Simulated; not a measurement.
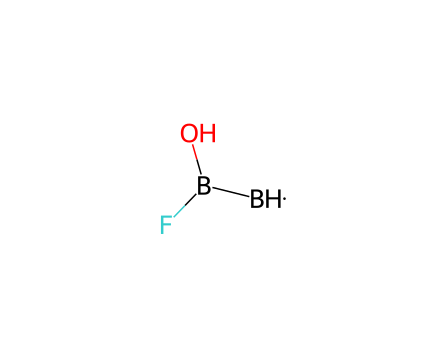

Structural formula above. State: neutral, doublet. Computed geometry: PBE0-D4/def2-TZVP optimisation. No frequency run is at hand to confirm it as a minimum.

Describe the 3D structure.

Formula B2FH2O. As SMILES it reads `[BH]B(O)F`. It has no ring. Among its groups: B–H bond. It is an open-shell species. Coordination, clear cases only: 1 B trigonal planar; 1 O bent.

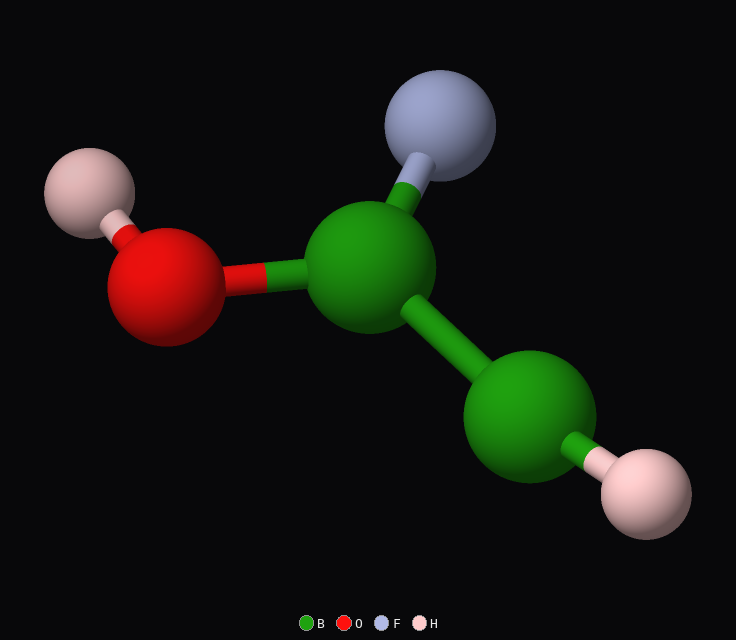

Time and hardware: a run of the PBE0-D4/def2-TZVP relaxation behind this (6 atoms in its input) took 63 s of wall time on 2 threads of Arm Neoverse V1. The host was shared, and the program was a development build.
